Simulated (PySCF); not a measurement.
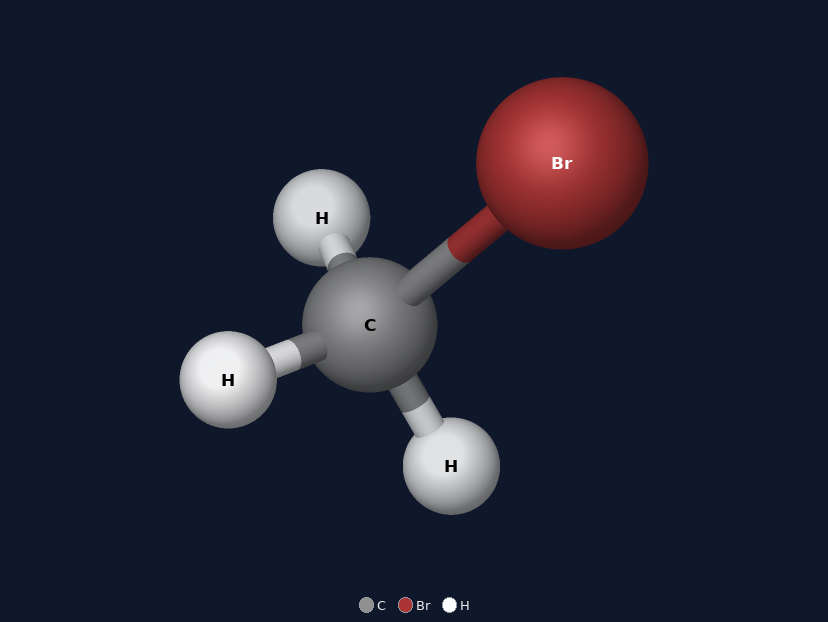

Geometry: a frame of a GFN2-xTB molecular-dynamics simulation, not a minimum. Properties computed with PBE0/def2-SVPD, gas phase (PySCF 2.14.0). Excitations: vertical, linear response.

Computed properties:

The species is CH₃Br (`CBr`).
- dipole moment: 2.00 D
- HOMO energy (Kohn–Sham orbital): −8.01 eV
- LUMO energy (Kohn–Sham orbital): −0.62 eV
- HOMO–LUMO gap: 7.39 eV
- mean static polarisability: 37.0 bohr³
- lowest vertical singlet excitation: 5.77 eV
- its oscillator strength: 0.002
- brightest of the 5 lowest singlets: 7.57 eV
- its oscillator strength: 0.05

Time and hardware: the TDDFT PBE0/def2-SVPD run behind this (5 atoms in its input) took 4.4 s of wall time on one thread of Arm Neoverse N1, with a peak memory of 0.36 GiB. The host was shared with other jobs.
